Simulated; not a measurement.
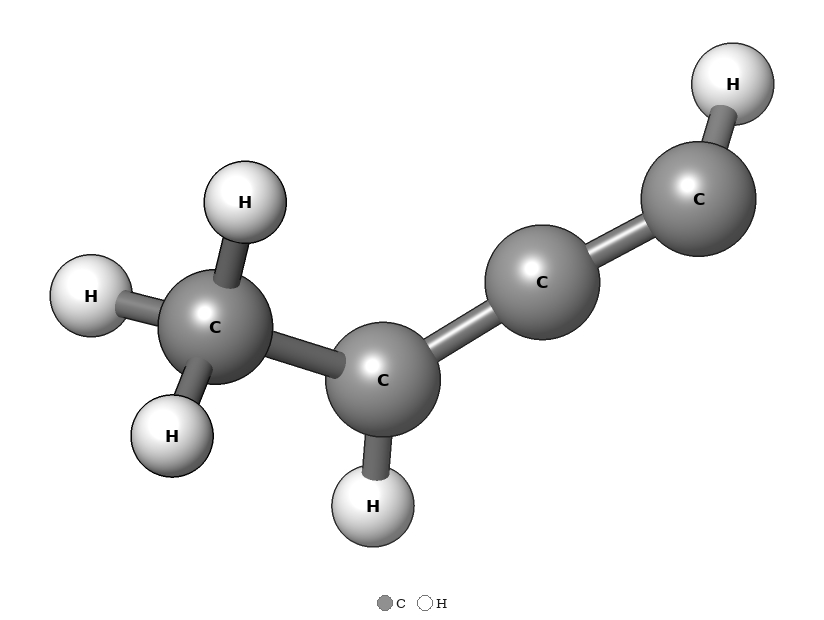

The picture comes from a calculation with the program.

Rendered structure (ball-and-stick style).

Charge −1, singlet.

Question: Give the formula.

Answer: C₄H₅⁻, 9 atoms: 4 carbon and 5 hydrogen.

Question: How many sets of symmetry-equivalent atoms are there?

Answer: 9: 1 C, 1 C, 1 C, 1 C, 1 H, 1 H, 1 H, 1 H, 1 H.

Question: Give the symmetry (Schoenflies symbol).

Answer: C1.

Question: Count the bonded pairs by element.

Answer: 5 C–H, 3 C–C. Sticks follow a distance rule.

Run time: the PBE0-D4/def2-TZVPD run behind this (9 atoms in its input) took 18 s (wall time) on 2 threads of AMD EPYC 9B45. The host was shared, and the program was a development build.
